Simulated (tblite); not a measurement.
**Geometry relaxation, with input and output: C3H8F2Si (part 1 of 2)**

System: C3H8F2Si, SMILES CC(F)(F)C[SiH3].
Method: GFN2-xTB geometry optimisation, gas phase (tblite 0.8.0).

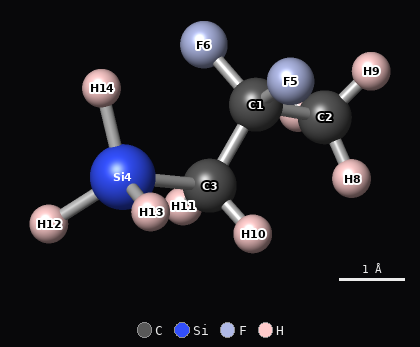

**Figure 1.** The input geometry (ball-and-stick view, seen at a tilt; atoms are numbered from 1 in the order of the input). Bond lengths as drawn: C–C 1.45 to 1.46 Å, C–F 1.30 Å, C–H 1.02 to 1.05 Å, C–Si 1.84 Å and H–Si 1.41 to 1.43 Å.

### Input
```
{"job": {"kind": "relax", "xc": "GFN2-xTB", "basis": "xTB"}, "charge": 0, "multiplicity": 1}
C     -0.186546     0.607858     1.120997
C      0.665909     1.665334     1.661808
C      0.267961     0.269249    -0.217533
Si    -0.724193    -1.086082    -0.975076
F     -0.094188    -0.436549     1.890002
F     -1.417283     1.028604     1.091829
H      0.331994     2.571157     1.295769
H      1.647361     1.537133     1.350828
H      0.614806     1.668979     2.678267
H      1.268908    -0.048011    -0.182779
H      0.224998     1.111578    -0.836336
H     -0.949052    -0.790767    -2.355200
H     -0.030426    -2.305766    -0.869755
H     -1.965363    -1.175168    -0.287177
```

The first line tells a small driver script what to run in tblite; the rest is the geometry in Å.

Run as:
```bash
OMP_NUM_THREADS=1 python <driver script> task.json out
```

### The program's output
```
step      E/eV     max force
  0    -589.83349    3.296
  1    -590.34087    1.564
  2    -590.55617    0.767
  3    -590.60653    0.518
  4    -590.63519    0.442
  5    -590.65600    0.342
  6    -590.66674    0.236
  7    -590.67473    0.218
  8    -590.68287    0.208
  9    -590.69050    0.194
 10    -590.69635    0.183
 11    -590.70071    0.158
 12    -590.70467    0.207
 13    -590.70863    0.228
 14    -590.71174    0.166
 15    -590.71353    0.105
 16    -590.71462    0.069
 17    -590.71563    0.095
 18    -590.71660    0.096
 19    -590.71736    0.072
 20    -590.71789    0.054
 21    -590.71835    0.066
 22    -590.71886    0.064
 23    -590.71956    0.089
 24    -590.72057    0.110
 25    -590.72198    0.112
 26    -590.72374    0.139
 27    -590.72565    0.123
 28    -590.72763    0.102
 29    -590.72981    0.126
 30    -590.73235    0.142
 31    -590.73483    0.159
 32    -590.73656    0.099
 33    -590.73764    0.080
 34    -590.73860    0.083
 35    -590.73989    0.120
 36    -590.74132    0.140
 37    -590.74265    0.090
 38    -590.74366    0.064
 39    -590.74428    0.057
 40    -590.74471    0.057
 41    -590.74520    0.064
 42    -590.74560    0.054
 43    -590.74613    0.079
 44    -590.74682    0.093
 45    -590.74767    0.070
 46    -590.74851    0.067
 47    -590.74929    0.069
 48    -590.75010    0.107
 49    -590.75086    0.097
 50    -590.75141    0.054
 51    -590.75183    0.051
 52    -590.75232    0.077
 53    -590.75304    0.126
 54    -590.75391    0.122
 55    -590.75465    0.058
 56    -590.75506    0.056
 57    -590.75541    0.059
 58    -590.75600    0.085
 59    -590.75664    0.076
 60    -590.75713    0.044
 61    -590.75743    0.043
 62    -590.75767    0.045
 63    -590.75789    0.044
 64    -590.75807    0.027
 65    -590.75822    0.029
 66    -590.75839    0.039
 67    -590.75864    0.057
 68    -590.75896    0.058
 69    -590.75931    0.047
 70    -590.75966    0.059
 71    -590.76006    0.071
 72    -590.76060    0.089
 73    -590.76108    0.064
 74    -590.76132    0.042
 75    -590.76151    0.032
 76    -590.76174    0.059
 77    -590.76208    0.078
 78    -590.76245    0.066
 79    -590.76270    0.037
 80    -590.76284    0.029
 81    -590.76296    0.029
 82    -590.76307    0.035
 83    -590.76319    0.027
 84    -590.76326    0.019
 85    -590.76331    0.015
 86    -590.76334    0.016
 87    -590.76339    0.013
 88    -590.76344    0.016
 89    -590.76349    0.016
 90    -590.76351    0.012
 91    -590.76353    0.014
 92    -590.76355    0.012
 93    -590.76358    0.014
 94    -590.76361    0.013
 95    -590.76363    0.012
 96    -590.76366    0.011
 97    -590.76370    0.012
 98    -590.76373    0.013
 99    -590.76375    0.013
100    -590.76378    0.014
101    -590.76381    0.015
102    -590.76388    0.019
103    -590.76399    0.033
104    -590.76418    0.046
105    -590.76445    0.054
106    -590.76483    0.055
107    -590.76532    0.060
108    -590.76578    0.045
109    -590.76596    0.040
110    -590.76596    0.055
111    -590.76615    0.024
112    -590.76620    0.032
113    -590.76633    0.029
114    -590.76650    0.018
115    -590.76659    0.022
116    -590.76666    0.017
117    -590.76671    0.015
118    -590.76674    0.010
119    -590.76676    0.009
120    -590.76677    0.007
```

### Trajectory as extended XYZ (Å, eV, eV/Å), 25 frames, from step=0 to step=120
```
14
Properties=species:S:1:pos:R:3:forces:R:3 step=0 energy=-589.83349
C    -0.1865    0.6079    1.1210    1.6080   0.8040  -0.8850
C     0.6659    1.6653    1.6618    0.4370   0.5270  -0.3470
C     0.2680    0.2692   -0.2175    0.0870  -0.7650  -1.4210
Si   -0.7242   -1.0861   -0.9751   -0.9450  -0.4300  -0.5140
F    -0.0942   -0.4365    1.8900   -0.4620  -2.6420   1.9160
F    -1.4173    1.0286    1.0918   -3.0720   0.4590   0.2650
H     0.3320    2.5712    1.2958   -0.7040   2.0900  -0.7290
H     1.6474    1.5371    1.3508    1.9370  -0.2880  -0.3890
H     0.6148    1.6690    2.6783   -0.0810   0.1310   3.0040
H     1.2689   -0.0480   -0.1828    1.4440  -0.3060   0.1590
H     0.2250    1.1116   -0.8363   -0.0380   1.4440  -0.8260
H    -0.9491   -0.7908   -2.3552   -0.0980   0.1960  -0.7450
H    -0.0304   -2.3058   -0.8698    0.6840  -1.1390   0.1400
H    -1.9654   -1.1752   -0.2872   -0.7970  -0.0820   0.3720
14
Properties=species:S:1:pos:R:3:forces:R:3 step=5 energy=-590.65600
C    -0.1664    0.6122    1.1144    0.1660   0.0730  -0.1310
C     0.6951    1.7190    1.6949   -0.0570  -0.0650   0.0060
C     0.2874    0.2528   -0.2836   -0.0960  -0.0730   0.0230
Si   -0.7832   -1.1538   -1.0182    0.0360   0.1070   0.0320
F    -0.1429   -0.4926    1.9252    0.0120   0.0260  -0.0510
F    -1.4808    1.0006    1.1167    0.0380  -0.0340   0.0100
H     0.3232    2.6603    1.2880    0.1620  -0.0360   0.2130
H     1.7212    1.5472    1.3665   -0.0940   0.1900   0.2680
H     0.6251    1.6997    2.7804    0.0570   0.1920  -0.0500
H     1.3340   -0.0533   -0.1934   -0.1610   0.0810  -0.1710
H     0.2358    1.1715   -0.8754    0.0700  -0.2040   0.0410
H    -0.9638   -0.7811   -2.4243   -0.0690  -0.1240   0.0100
H     0.0050   -2.3777   -0.8628   -0.1010  -0.0380  -0.0390
H    -2.0348   -1.1872   -0.2629    0.0360  -0.0960  -0.1610
14
Properties=species:S:1:pos:R:3:forces:R:3 step=10 energy=-590.69635
C    -0.1523    0.6169    1.1093    0.0030   0.0390   0.1030
C     0.6953    1.7268    1.7144    0.0620   0.0960   0.0790
C     0.2766    0.2420   -0.2904    0.0830   0.1120   0.0350
Si   -0.7876   -1.1593   -1.0267   -0.0070  -0.0600  -0.0210
F    -0.1357   -0.4940    1.9149    0.0950   0.0590  -0.0140
F    -1.4734    0.9936    1.1174    0.1060   0.0420  -0.0100
H     0.3528    2.6838    1.3323   -0.0550   0.0140  -0.0530
H     1.7353    1.5924    1.4348    0.0460  -0.0490   0.0160
H     0.6290    1.7461    2.7987   -0.1380  -0.1020   0.0310
H     1.3228   -0.0481   -0.2393    0.0750  -0.1120   0.0180
H     0.2451    1.1472   -0.8895   -0.1280   0.0860  -0.0980
H    -0.9857   -0.8156   -2.4348   -0.0180  -0.0530  -0.0360
H    -0.0212   -2.3963   -0.8741   -0.0380  -0.0260  -0.0240
H    -2.0463   -1.2177   -0.3014   -0.0870  -0.0440  -0.0260
14
Properties=species:S:1:pos:R:3:forces:R:3 step=15 energy=-590.71353
C    -0.1278    0.6333    1.1129    0.0090  -0.0280  -0.0760
C     0.7048    1.7454    1.7372   -0.0140  -0.0320  -0.0410
C     0.2840    0.2522   -0.2944   -0.0440  -0.0690  -0.0650
Si   -0.7910   -1.1617   -1.0276   -0.0380  -0.0170   0.0030
F    -0.1005   -0.4805    1.9123    0.0520   0.0180   0.0280
F    -1.4475    1.0073    1.1187   -0.0090   0.0230   0.0380
H     0.3583    2.6979    1.3449    0.0260   0.0060  -0.0080
H     1.7511    1.6066    1.4818    0.0170   0.0070   0.0550
H     0.5928    1.7451    2.8189   -0.0510  -0.0290  -0.0150
H     1.3265   -0.0649   -0.2604   -0.0120   0.0850  -0.0120
H     0.2201    1.1470   -0.9130    0.0340  -0.0090   0.0420
H    -1.0005   -0.8508   -2.4451    0.0330   0.0040   0.0270
H    -0.0458   -2.4137   -0.8865    0.0060   0.0170   0.0150
H    -2.0696   -1.2459   -0.3343   -0.0090   0.0230   0.0090
14
Properties=species:S:1:pos:R:3:forces:R:3 step=20 energy=-590.71789
C    -0.1209    0.6334    1.1049    0.0170   0.0150   0.0200
C     0.7064    1.7459    1.7351    0.0020   0.0000   0.0010
C     0.2787    0.2470   -0.3039    0.0060   0.0410   0.0320
Si   -0.8005   -1.1689   -1.0277    0.0210   0.0350   0.0220
F    -0.0779   -0.4729    1.9149   -0.0110  -0.0290  -0.0240
F    -1.4398    1.0124    1.1274   -0.0080  -0.0530   0.0030
H     0.3673    2.7016    1.3440    0.0330  -0.0080  -0.0200
H     1.7599    1.6102    1.5091   -0.0060  -0.0140   0.0180
H     0.5661    1.7348    2.8143   -0.0230   0.0120  -0.0230
H     1.3264   -0.0519   -0.2708   -0.0140  -0.0080  -0.0270
H     0.2173    1.1469   -0.9142   -0.0310  -0.0060  -0.0230
H    -0.9961   -0.8585   -2.4448    0.0080   0.0070  -0.0180
H    -0.0503   -2.4159   -0.8842    0.0060  -0.0140   0.0290
H    -2.0817   -1.2466   -0.3385    0.0010   0.0230   0.0110
14
Properties=species:S:1:pos:R:3:forces:R:3 step=25 energy=-590.72198
C    -0.1123    0.6319    1.1029   -0.0380  -0.0480  -0.0230
C     0.7081    1.7452    1.7343   -0.0180  -0.0030   0.0470
C     0.2741    0.2572   -0.3086    0.0060  -0.0330  -0.0860
Si   -0.8008   -1.1636   -1.0196   -0.0290  -0.0760  -0.0530
F    -0.0556   -0.4827    1.9034    0.0490   0.0070  -0.0200
F    -1.4380    0.9878    1.1413    0.0230   0.0280   0.0030
H     0.3973    2.7029    1.3257   -0.0130  -0.0250  -0.0280
H     1.7686    1.6010    1.5491   -0.0300  -0.0620   0.0050
H     0.5233    1.7361    2.8049    0.0240   0.0840   0.0700
H     1.3214   -0.0388   -0.2978    0.0420   0.0110   0.0100
H     0.1950    1.1486   -0.9272   -0.0260   0.0600   0.0160
H    -0.9827   -0.8627   -2.4451    0.0100  -0.0190   0.0540
H    -0.0553   -2.4166   -0.8610   -0.0360   0.0580   0.0220
H    -2.0883   -1.2286   -0.3367    0.0350   0.0190  -0.0170
14
Properties=species:S:1:pos:R:3:forces:R:3 step=30 energy=-590.73235
C    -0.0958    0.6171    1.0910    0.0600   0.0340   0.0200
C     0.7019    1.7367    1.7468    0.0220  -0.0250  -0.0440
C     0.2649    0.2772   -0.3412   -0.0140   0.0420   0.0970
Si   -0.8068   -1.1657   -1.0140    0.0420   0.1220   0.0590
F     0.0174   -0.5128    1.8624    0.0090  -0.0380   0.0010
F    -1.4275    0.9361    1.1718   -0.0180   0.0100  -0.0250
H     0.4648    2.6846    1.2704   -0.0360  -0.0390  -0.0010
H     1.7666    1.5447    1.6493   -0.0090  -0.0440   0.0230
H     0.4369    1.7854    2.8027    0.0190   0.0270  -0.0710
H     1.3207    0.0033   -0.3622   -0.0520   0.0930  -0.0150
H     0.1309    1.1739   -0.9468    0.0450  -0.0220   0.0690
H    -0.9494   -0.8815   -2.4383   -0.0370  -0.0510  -0.1190
H    -0.0760   -2.4064   -0.7898    0.0330  -0.0900   0.0180
H    -2.0937   -1.1751   -0.3365   -0.0640  -0.0180  -0.0130
14
Properties=species:S:1:pos:R:3:forces:R:3 step=35 energy=-590.73989
C    -0.0782    0.6066    1.0899   -0.0620  -0.0300   0.0450
C     0.7043    1.7278    1.7501    0.0110   0.0130   0.0220
C     0.2551    0.2997   -0.3509    0.0240   0.0240  -0.0210
Si   -0.8053   -1.1532   -1.0056   -0.0350  -0.0940  -0.0670
F     0.0727   -0.5384    1.8334   -0.0280   0.0060   0.0310
F    -1.4166    0.8983    1.1934    0.0110  -0.0060   0.0320
H     0.5118    2.6605    1.2266    0.0510  -0.0240  -0.0180
H     1.7652    1.4949    1.7329   -0.0110   0.0320  -0.0220
H     0.3754    1.8289    2.7834    0.0210  -0.0110  -0.0250
H     1.3138    0.0606   -0.4126    0.0720  -0.0040   0.0260
H     0.0914    1.1968   -0.9421   -0.0430   0.0890   0.0150
H    -0.9331   -0.9175   -2.4489    0.0010  -0.0550   0.0470
H    -0.0933   -2.4058   -0.7349   -0.0260   0.0690  -0.0090
H    -2.1084   -1.1416   -0.3491    0.0140  -0.0090  -0.0540
14
Properties=species:S:1:pos:R:3:forces:R:3 step=40 energy=-590.74471
C    -0.0783    0.5962    1.0959    0.0120   0.0100  -0.0160
C     0.7072    1.7203    1.7488    0.0050  -0.0040   0.0000
C     0.2534    0.3142   -0.3538   -0.0350  -0.0240   0.0080
Si   -0.8034   -1.1496   -1.0104    0.0180   0.0350   0.0120
F     0.0801   -0.5516    1.8321    0.0040   0.0110  -0.0020
F    -1.4160    0.8804    1.2108   -0.0110   0.0110   0.0130
H     0.5400    2.6416    1.1983    0.0260   0.0030  -0.0030
H     1.7651    1.4757    1.7536    0.0090   0.0040  -0.0150
H     0.3631    1.8492    2.7722    0.0070  -0.0010   0.0240
H     1.3195    0.0947   -0.4219   -0.0570   0.0030   0.0050
H     0.0690    1.2263   -0.9216   -0.0220  -0.0400   0.0220
H    -0.9298   -0.9533   -2.4542    0.0220  -0.0020  -0.0400
H    -0.1013   -2.3952   -0.7122    0.0360  -0.0110   0.0140
H    -2.1137   -1.1313   -0.3720   -0.0140   0.0080  -0.0220
14
Properties=species:S:1:pos:R:3:forces:R:3 step=45 energy=-590.74767
C    -0.0767    0.5917    1.1012   -0.0170  -0.0040   0.0310
C     0.7135    1.7155    1.7513    0.0180   0.0010  -0.0180
C     0.2326    0.3216   -0.3536    0.0060   0.0350  -0.0010
Si   -0.8016   -1.1482   -1.0168   -0.0260  -0.0570  -0.0150
F     0.1018   -0.5600    1.8256   -0.0120   0.0010   0.0290
F    -1.4151    0.8663    1.2373    0.0140   0.0060   0.0270
H     0.5881    2.6266    1.1733   -0.0460   0.0200   0.0370
H     1.7679    1.4570    1.7820   -0.0040  -0.0500   0.0200
H     0.3461    1.8689    2.7652    0.0440   0.0140  -0.0530
H     1.2993    0.1238   -0.4393    0.0270  -0.0170  -0.0120
H     0.0244    1.2351   -0.9057   -0.0340   0.0330  -0.0510
H    -0.9056   -0.9854   -2.4704    0.0460   0.0060   0.0360
H    -0.0943   -2.3836   -0.6783   -0.0080   0.0220  -0.0040
H    -2.1254   -1.1117   -0.4062   -0.0070  -0.0100  -0.0250
14
Properties=species:S:1:pos:R:3:forces:R:3 step=50 energy=-590.75141
C    -0.0799    0.5897    1.1115   -0.0020   0.0160  -0.0140
C     0.7269    1.7105    1.7475   -0.0110  -0.0010   0.0150
C     0.2059    0.3319   -0.3525   -0.0050  -0.0090  -0.0010
Si   -0.8019   -1.1544   -1.0248    0.0100   0.0310   0.0320
F     0.1130   -0.5626    1.8323   -0.0050   0.0090  -0.0210
F    -1.4141    0.8628    1.2756   -0.0140   0.0030   0.0030
H     0.6191    2.6196    1.1632    0.0170  -0.0120  -0.0210
H     1.7726    1.4229    1.8013    0.0110   0.0030  -0.0390
H     0.3563    1.8919    2.7529   -0.0050  -0.0140   0.0520
H     1.2746    0.1466   -0.4545   -0.0080   0.0420  -0.0290
H    -0.0323    1.2440   -0.8988    0.0220  -0.0150   0.0080
H    -0.8599   -1.0160   -2.4821    0.0400   0.0120   0.0130
H    -0.0816   -2.3684   -0.6478   -0.0260  -0.0300   0.0090
H    -2.1436   -1.1011   -0.4581   -0.0220  -0.0330  -0.0070
```

Timing: the GFN2-xTB geometry optimisation behind this (14 atoms in its input) took 2.2 s of wall time on one thread of AMD EPYC 7R43. The host was shared with other jobs, which can slow a run.
